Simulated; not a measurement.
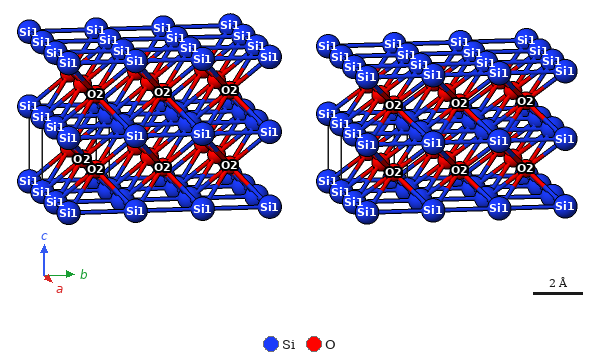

Two geometries of a crystal of SiO (a generated structure, set up in P4/mmm) (coarse preliminary run), drawn at one scale. One is the start of a relaxation, the other its converged end. The picture is a ball-and-stick view of the cell of the calculation, repeated 3 × 3 × 2 with one cell outlined, seen slightly off an axis.

All numbers below come from DFT PBE, scalar-relativistic, plane waves, PAW. (plane-wave cutoff 420 eV; k-point mesh 6 × 6 × 6; occupations gaussian; smearing width 0.1 eV; no spin polarisation; cell and atoms relaxed; force threshold 0.04 eV/Å; at most 70 steps)

Question: Which one is relaxed?

Answer: The right one is the relaxed one. No atom moves by more than 0.005 Å relative to the cell. The drawn cell changes as follows: a = b 2.840 → 2.801 Å (−1.4 %), c 3.153 → 2.845 Å (−9.8 %); the volume changes by −12.3 %. Near-neighbour distances that change, for instance: Si1–Si1 3.153 → 2.845 Å, Si1–O2 2.553 → 2.438 Å, Si1–Si1 (another image) 2.840 → 2.801 Å. The space group, which depends on the tolerance, stays P4/mmm (No. 123). After 5 accepted moves (7 points after the start) the energy has fallen by 0.194 eV per cell of the calculation. All forces vanish by symmetry, so only the cell relaxes. The pressure goes from −13.46 to 0.06 GPa. At 2 points the geometry stayed and the basis and grid were re-selected for the new cell (energy shift of 4.7 meV per cell of the calculation at most each time).

Timing: the PBE cell relaxation behind this (2 atoms in its input) took 9.7 s on one thread of Intel Xeon Platinum 8259CL (Skylake/Cascade Lake), with a peak memory of 0.34 GiB. The command was `dft run input.yaml --threads 1 --pin off --max-ram 2048MiB --backend cpu --events-out ev --progress --plain --runs-dir out`. The host was shared with other jobs. The program was a development build.
